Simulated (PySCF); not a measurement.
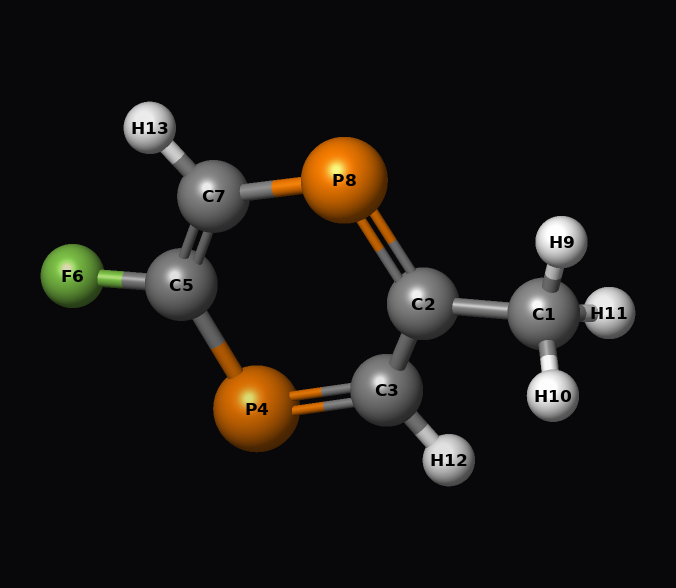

The geometry was computed by an optimisation with GFN2-xTB. No frequency run is at hand to confirm it as a minimum. Method: B3LYP/pcJ-1 indirect spin-spin coupling, non-relativistic, gas phase (PySCF 2.14.0). Isotopes: 13C, 19F, 1H, 31P.

Give the spin–spin coupling constants of these pairs, with the number of bonds between them: P4/C5, C5/F6, C7/P8, C1/P8, C2/P4, P4/F6, P4/C7, F6/C7, P8/H13, P4/H13, F6/P8, F6/H13, P8/H10, P8/H12.

```tsv
pair	bonds apart	J (Hz)
P4, C5	1	−57.0
C5, F6	1	−351.1
C7, P8	1	−67.4
C1, P8	2	52.5
C2, P4	2	−16.9
P4, F6	2	141.9
P4, C7	2	−11.7
F6, C7	2	6.7
P8, H13	2	41.4
P4, H13	3	1.8
F6, P8	3	−30.0
F6, H13	3	27.8
P8, H10	3	16.2
P8, H12	3	6.1
```

Density functionals are unreliable for couplings to fluorine, so those rows may be far off.

The geometry is semi-empirical. Around P such bond lengths and angles can be off by a tenth of an ångström or more and by several degrees, and values that hang on the shape move with them.

Timing: the B3LYP/pcJ-1 indirect spin-spin coupling run behind this (13 atoms in its input) took 2.6 min on one thread of Arm Neoverse N1, with a peak memory of 1.1 GiB. The host was shared, so the time is rough.
